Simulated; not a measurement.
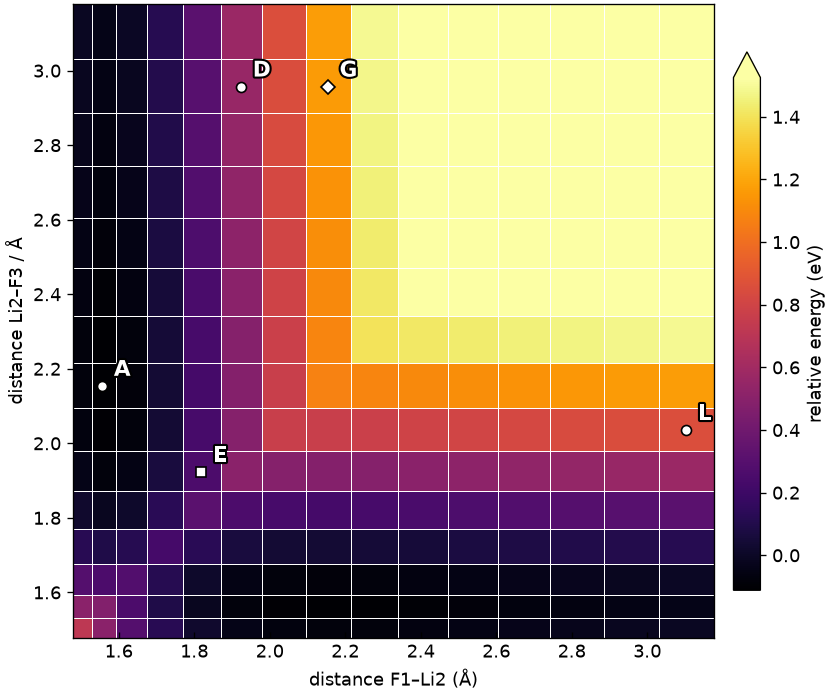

The system F + LiF, spin multiplicity 2. 
- The first coordinate is: distance F1–Li2; the second: distance Li2–F3.
- Nothing is relaxed (the angle F1–Li2–F3 is fixed at 120 degrees).
- The scan uses a 15 × 15 grid; 120 points were computed and 105 follow by symmetry.
- All energies are given in eV relative to F far from the relaxed LiF (each part in its own basis).
- Energies and slopes of some neighbouring points disagree (a jump in structure or state, or too coarse a mesh).
- Computed with UHF/def2-TZVPD.

In the figure: one coloured cell a grid point, one colour for all values above the top of the scale, lettered points.

Question: Rank the lettered points by energy, lowest first.

Answer: A (−0.11 eV), E (0.26 eV), D (0.56 eV), L (0.86 eV), G (1.16 eV).

The run behind this (3 atoms in its input) needed 12 min (wall time) on one thread of Arm Neoverse V1. The host was shared, and the program was a development build.
